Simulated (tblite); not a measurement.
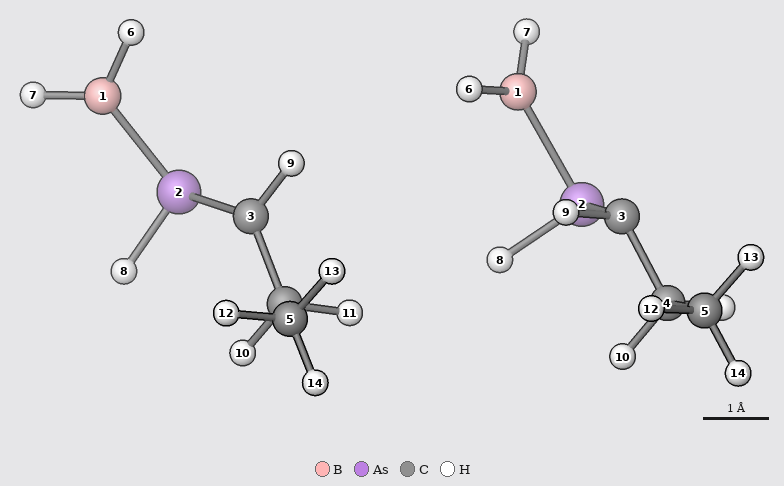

Two geometries of C3H9AsB (multiplicity 2), drawn at one scale. One is the start of a relaxation, the other its converged end. A ball-and-stick model, seen from a free direction.

The calculation used GFN2-xTB geometry optimisation, gas phase in tblite. 

Which of the two is the end point?

The left one is the relaxed one. The largest move after the best rigid fit is that of H9, 2.04 Å. Largest moves by element: H 2.04 Å, B 0.42 Å, C 0.38 Å, As 0.33 Å. Near-neighbour distances that change, for instance: B1–As2 2.047 → 1.940 Å, As2–C3 1.964 → 1.878 Å, As2–H8 1.551 → 1.496 Å, C3–C4 1.531 → 1.493 Å. Bond angles that change, for instance: B1–As2–C3 93.0° → 111.4°, B1–As2–H8 92.7° → 106.3°, As2–C3–C4 110.3° → 123.6°. The energy falls by 18.4 kcal/mol in 174 geometry steps.

Cost: the GFN2-xTB geometry optimisation behind this (14 atoms in its input) took 0.94 s of wall time on one thread of Arm Neoverse V1, with a peak memory of 0.18 GiB. The host was shared with other jobs, which can slow a run.
